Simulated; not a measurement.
```xyz
16

Cu   -0.0084   -0.0186    1.7764
P    -0.0169   -0.0581    3.9613
H    -0.9556   -0.8745    4.6513
H    -0.2422    1.1353    4.7025
H     1.1429   -0.4870    4.6643
C     0.0004    0.0069   -0.1196
C    -1.1924   -0.0727   -0.8738
C    -1.1939   -0.0560   -2.2736
C     0.0121    0.0420   -2.9745
C     1.2123    0.1228   -2.2615
C     1.1994    0.1050   -0.8618
H    -2.1595   -0.1508   -0.3610
H    -2.1407   -0.1199   -2.8215
H     0.0166    0.0553   -4.0693
H     2.1635    0.1999   -2.7999
H     2.1622    0.1704   -0.3394
```

Geometry: r2SCAN-D4/def2-SVP; not at a stationary point (largest force 0.7 eV/Å).

These are results of RKS PBE0-D4/def2-TZVP, not measurements.

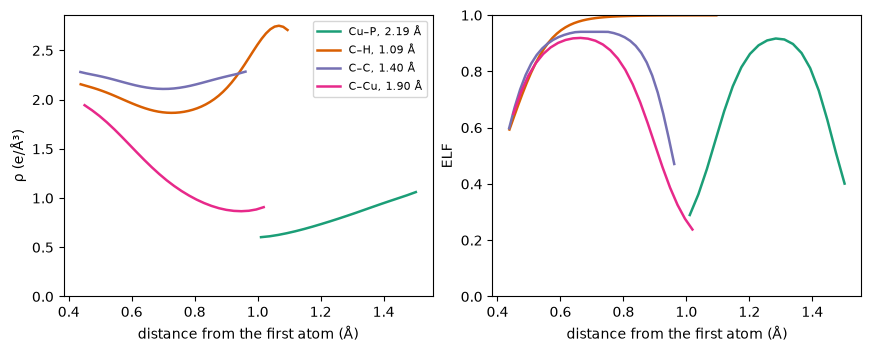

C6H8CuP. Electron density and electron localisation function along straight lines between neighbouring atoms. The curves leave out the atomic cores.

Question: What can be read from the curves?

Answer: Cu–P (2.19 Å): ρ at the midpoint is about 0.64 e/Å³; the ELF peaks at about 0.90 between the atoms.
C–H (1.09 Å): the density is about 2 e/Å³ at the midpoint; the ELF climbs to about 1 towards the hydrogen, as it does in any bond to H (an ordinary covalent bond to hydrogen).
C–C (1.40 Å): the density is about 2.1 e/Å³ at the midpoint; the ELF peaks at about 0.95 between the atoms: a covalent bond.
C–Cu (1.90 Å): ρ is about 0.87 e/Å³ halfway; the ELF peaks at about 0.90 in the valence shell of C, 0.7 Å from its nucleus, and is about 0.40 at the midpoint.

Cost: the PBE0-D4/def2-TZVP single point behind this (16 atoms in its input) took 11 s (wall time) on 4 threads of Intel Xeon at 2.8 GHz. Command: `dft run in.yaml --threads 4 --pin off --events-out ev --progress --plain --max-ram 4787MiB`. The host was shared with other jobs. The program was a development build.
